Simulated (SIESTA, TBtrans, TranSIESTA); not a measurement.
# Transport through 7 atomic layers of GaAs(001), As-terminated, between Al(100) leads (relaxed at zero bias, lead layers held), part 4 of 4

Which level of theory is enough for the transmission of 7 atomic layers of GaAs(001), As-terminated, between Al(100) leads (relaxed at zero bias, lead layers held)? The current runs along the third cell vector; the first and last atoms are layers of the leads.

SIESTA 5.4.2, TranSIESTA 5.4.2 and TBtrans 5.4.2; PBE, numerical atomic orbitals (DZP), PseudoDojo norm-conserving files converted to PSML; other levels are named step by step (the session's first sound run).

So far, transmission at the Fermi level: step 5 (transmission at zero bias) 0.156; step 7 (case periodic cell) 0.168; step 9 (case basis SZP, periodic cell) 0.160; step 11 (LDA PseudoDojo norm-conserving, case functional LDA, periodic …) 0.197.

### Step 13. T(E) at 0 V

This step: PBE, numerical atomic orbitals (DZP), PseudoDojo norm-conserving files converted to PSML; Hamiltonian of the periodic cell between leads' self-energies (TBtrans 5.4.2).

Contents of TBT.fdf:

```
TS.Voltage 0 eV
TBT.HS DEV.TSHS
%block TBT.k
  24 0 0 0.0
  0 24 0 0.0
  0 0 1 0.0
%endblock TBT.k
%block TBT.Contour.line
  from -0.62 eV to 0.62 eV
  delta 0.04 eV
  method mid-rule
%endblock TBT.Contour.line
TBT.T.Bulk true
TBT.DOS.Gf true
TBT.T.Eig 0
TBT.Elecs.Eta 0.0001 eV
%include DEV.fdf
```

Started as:

```console
> OMP_NUM_THREADS=1 mpirun -n 4 tbtrans TBT.fdf > dense.tbt0.out
```

Output:

```text
[set-up: chosen lines alone; mixer, timer, moment and ruler lines and repeats of a warning are left out throughout]
                           *  WELCOME TO TBtrans  *
reinit: Reading from file TBT.fdf
reinit: System Label: DEV
tbt: Number of transport k-points = 290
tbt: Electronic temperature (reference)             =  300.0000 K
tbt: No applied bias
tbt:           >> Electrodes <<
tbt: >> Left
tbt:   Chemical shift                               =    0.000000 eV
tbt:   Electronic temperature                       =  300.000000 K
[...]
tbt:   Electronic temperature                       =  300.000000 K
tbt:   Electrode self-energy imaginary Eta          =  0.1000E-03 eV
ts:              >> TBtrans contour <<
 Left principal cell is perfect!
 Right principal cell is perfect!
Region (17): [A]-device
  [ 9 -- 25 ]
  [ 1 -- 8 ]
  [ 9 -- 14 ]
  [ 26 -- 33 ]
  [ 19 -- 25 ]
Region (3): [TRI] device region
tbt: [memory] sum of electrode and sparse: 23.785 MB
tbt: Estimated file size of DEV.TBT.nc: 16.030 MB
[...]
Currents (ensure entire Fermi function window):
Left -> Right, V [V] / I [A]:  0.00000     V /  0.00000     A
Left -> Right, V [V] / P [W]:  0.00000     V /  0.00000     W
```

The job ended after 4.7 min (4 MPI ranks of Arm Neoverse V2, shared host; peak memory 0.27 GiB).

One spin. Transmission against energy, zero at the Fermi level:

```csv
energy (eV),transmission
-0.600,0.108
-0.520,0.108
-0.440,0.114
-0.400,0.115
-0.320,0.134
-0.240,0.157
-0.160,0.172
-0.120,0.180
-0.040,0.185
0.000,0.182
0.040,0.177
0.120,0.196
0.160,0.206
0.240,0.225
0.320,0.246
0.400,0.248
0.440,0.256
0.520,0.267
0.600,0.273
```

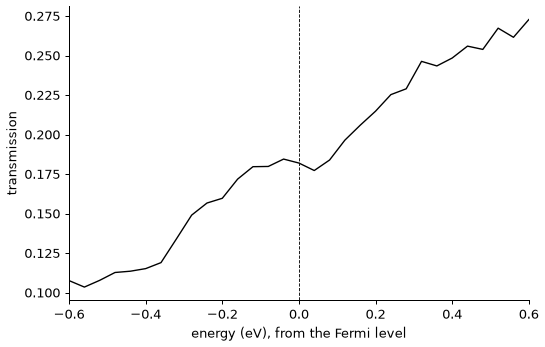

Transmission against energy.

The conductance is 0.182 G0, 12 % over that of the case PBE, DZP. Per area that is a resistance of 0.0116 Ω µm², or 10.9 fΩ m² once the contact resistance of the lead's 3.186 channels (thermal mean) is taken off.

### Step 14. The ladder of levels

This step: transmission of one junction over levels of basis, functional and code, with cost (SIESTA post-processed).

The levels are set side by side. They share one geometry, unless a row names other leads, so they differ by the settings that each row names.

Times from shared hosts. Ladder, by row:

```csv
level,program,"T at E_F, sum over listed spins",conductance (G0),r.m.s. of T(E) from the first row,"core-minutes, all zero-bias steps"
"PBE, DZP",TBtrans,0.1562,0.1619,0,51.99
periodic cell,TBtrans,0.1681,0.1708,0.008822,17.34
"basis SZP, periodic cell",TBtrans,0.1599,0.1594,0.01646,9.09
"functional LDA, periodic cell",TBtrans,0.1968,0.1996,0.02589,17.83
"periodic cell, transverse k mesh 24×24",TBtrans,0.182,0.1817,0.01607,31.04
```

1e-10 stands for smaller values and for energies where a level's lead has no channel. Transmission against energy, zero at the Fermi level:

```csv
energy (eV),"PBE, DZP",periodic cell,"basis SZP, periodic cell","functional LDA, periodic cell","periodic cell, transverse k mesh …"
-0.600,0.0963,0.0937,0.0845,0.113,0.108
-0.480,0.108,0.119,0.0969,0.133,0.113
-0.400,0.143,0.150,0.135,0.148,0.115
-0.280,0.159,0.169,0.153,0.180,0.149
-0.160,0.161,0.162,0.152,0.178,0.172
-0.040,0.157,0.161,0.149,0.192,0.185
0.000,0.156,0.168,0.160,0.197,0.182
0.040,0.165,0.182,0.168,0.207,0.177
0.160,0.210,0.208,0.190,0.233,0.206
0.280,0.239,0.231,0.222,0.278,0.229
0.320,0.276,0.275,0.245,0.273,0.246
0.400,0.256,0.258,0.246,0.276,0.248
0.440,0.275,0.257,0.249,0.261,0.256
0.480,0.243,0.242,0.236,0.297,0.254
0.600,0.276,0.261,0.242,0.280,0.273
```

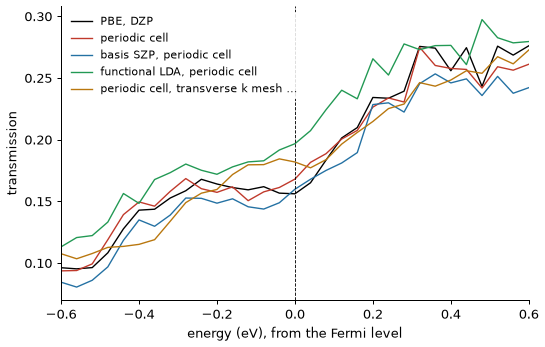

Transmission against energy.

### Step 15. Summary of results

```
conductance, PBE, DZP                                                                : 0.162 G₀
conductance, periodic cell                                                           : 0.171 G₀
conductance, basis SZP, periodic cell                                                : 0.159 G₀
conductance, functional LDA, periodic cell                                           : 0.200 G₀
conductance, periodic cell, transverse k mesh 24×24                                  : 0.182 G₀
largest force component left on a free atom in the relaxation shown, at its settings : 0.0692 eV/Å
```

The conductance is 0.162 G0 by PBE, DZP and spans 0.159 (basis SZP, periodic cell) to 0.200 G0 (functional LDA, periodic cell) over the 5 levels of the ladder counted here; side tests aren't counted. So the choice matters moderately. In the case PBE, DZP the junction passes 5.0 % of what the lead's channels allow. Among rungs that give a conductance the cost spans 9.1 to 52 core-minutes on shared hosts, where costs within about 30 % count as alike and the number of cycles enters too; among the ladder's rungs the cheapest within 10 % of the conductance by PBE, DZP is basis SZP, periodic cell, a match at the Fermi level that need not hold over the whole curve. In the case PBE, DZP T(E) doesn't run one way near the Fermi level; it lies from 0.16 to 0.18 within 0.08 eV. T(E) is not on one transverse mesh throughout (12×12 and 24×24), so differences between cases hold the meshes' errors too. TranSIESTA warns that the electrodes have fewer than the 20 k-points along the current that it recommends. The first level has open boundaries; rungs on a periodic cell are best compared with each other, since against an open run the change of boundary enters too. The barrier is strained to the lead's lattice, with one termination and registry; semilocal functionals give it too small a gap. Of the session's 17 records, 4 are not shown: repeated electrode runs and relaxations, cycles of the same form as earlier ones, some side tests of settings, or summaries that rest on unsound runs.

[Logs are printed without paths, hosts, clocks, repeated set-up lines and the standing remarks that a program may print on its own settings, such as how far it seeks lower states.]

[Hosts, paths, dates, database ids (printed as entryN), source tags and the programs' standing remarks are cut or masked in the printed files.]

[The hand estimate by Mott's formula is printed only where it lies within 25 % of the full integral.]
